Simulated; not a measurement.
# Bands of 1T-CaCl₂ bilayer along high-symmetry lines in an electric field

1T-CaCl₂ bilayer; a = 4.073 Å in the plane. Calculated with the PBE functional (a plane-wave cutoff of 420 eV and 12 × 12 × 1 k-points). The field stands at right angles to the layer. Each panel has its zero at its own valence-band top.

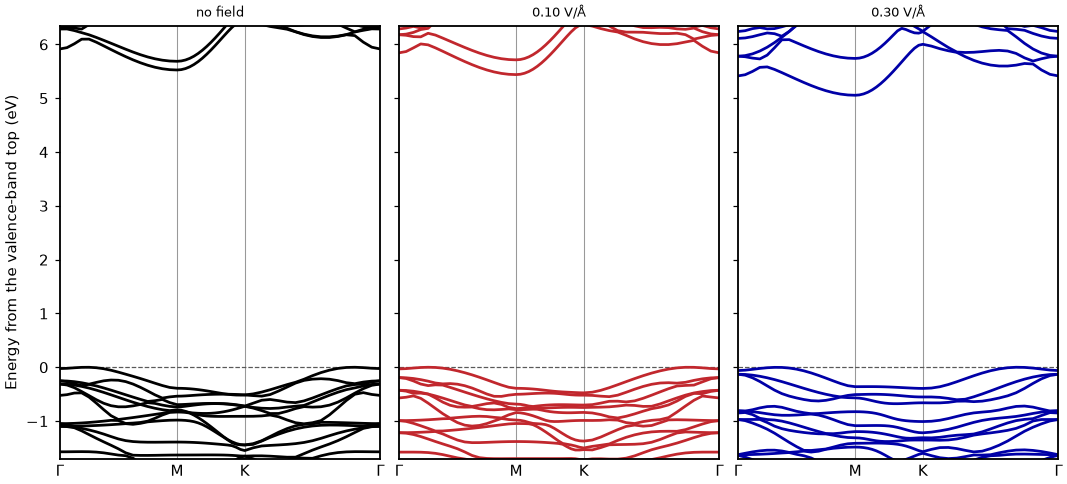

| field | gap on the path (eV) | smallest vertical gap (eV) | valence top | conduction bottom |
| --- | --- | --- | --- | --- |
| no field | 5.53 | 5.87 | between Γ and K (about 19 % of the way from Γ) | M |
| 0.10 V/Å | 5.44 | 5.76 | between Γ and M (about 25 % of the way from Γ) | M |
| 0.30 V/Å | 5.06 | 5.34 | between Γ and K (about 31 % of the way from Γ) | M |

The gap on this path is largest with no field, 5.53 eV, and smallest with 0.30 V/Å, 5.06 eV. PBE as a rule gives too small a gap, so the measured one is probably larger.

Wall times of the underlying runs (PBE-D3(BJ), CaCl2, 6 atoms, k-mesh 12×12×1, cutoff 420 eV), all on 2 threads of Intel Xeon at 2.50GHz (Skylake/Cascade Lake), shared host:

| run | runs | wall time |
| --- | --- | --- |
| SCF, bands and DOS | 1 | 46 s |
| SCF and bands | 2 | 46 to 51 s each |
